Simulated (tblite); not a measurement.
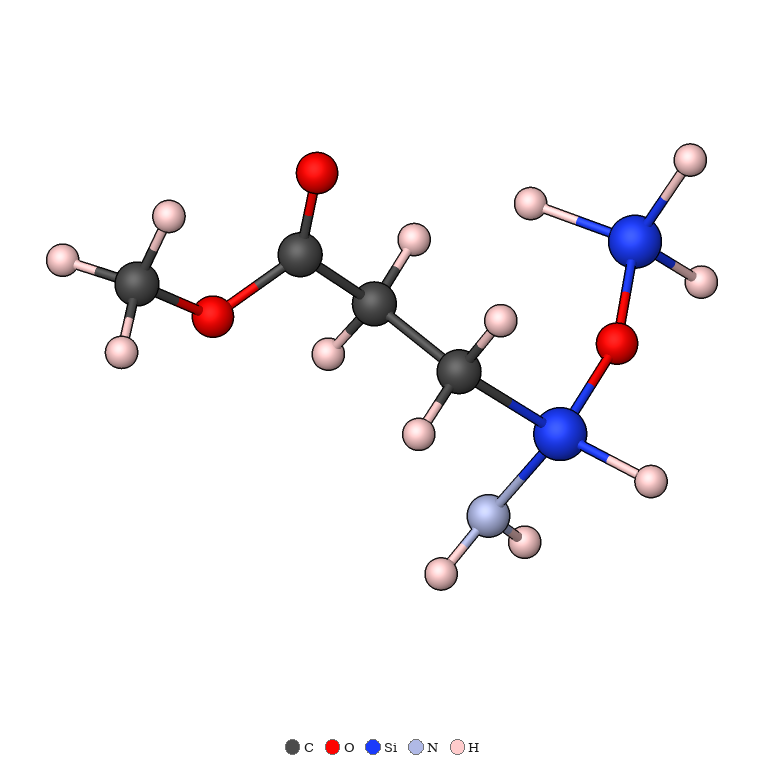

Source: calculation with tblite.

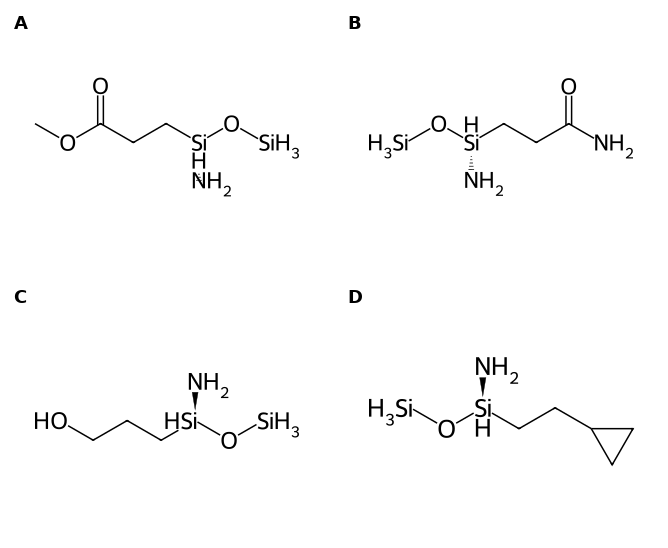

Which structural formula matches the 3D model?

A, `COC(=O)CC[Si@@H](N)O[SiH3]`.

Timing: 4 timed runs behind this (inputs of 21 to 24 atoms) took 0.83 to 1.1 s of wall time each, on one thread of Arm Neoverse V2. The hosts were shared with other jobs, which can slow a run.
